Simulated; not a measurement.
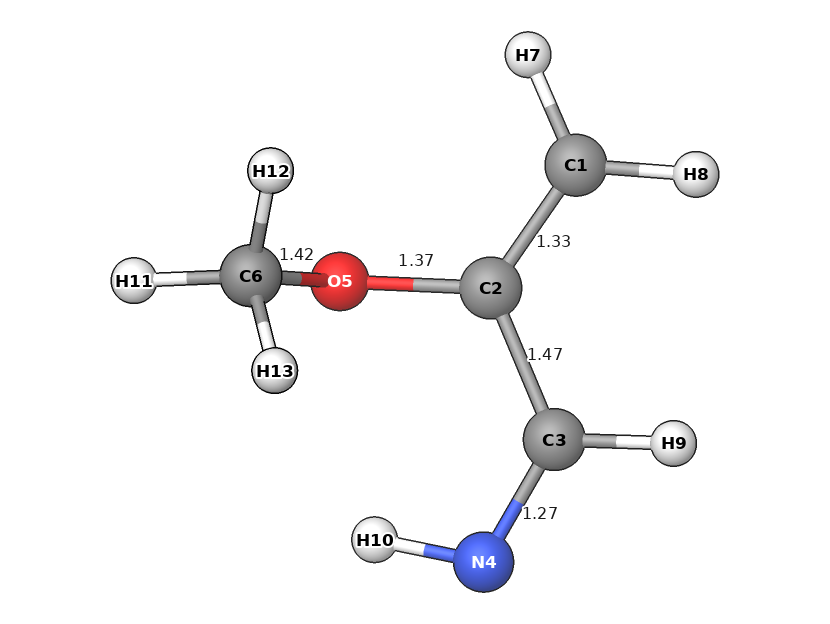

The numbers beside the sticks are distances in Å. Sticks don't show bond order. The geometry was computed by an optimisation with PBE0-D4/def2-TZVP.

Q: Assign a bond order to each marked bond.

A: C1–C2 double; C2–C3 single; C2–O5 single; C3–N4 double; O5–C6 single.

Q: Write the SMILES.

A: [H]/N=C\C(=C)OC

Cost: the PBE0-D4/def2-TZVP relaxation behind this (13 atoms in its input) needed 50 s on 4 threads of Arm Neoverse V1. The host was shared, and the program was a development build.
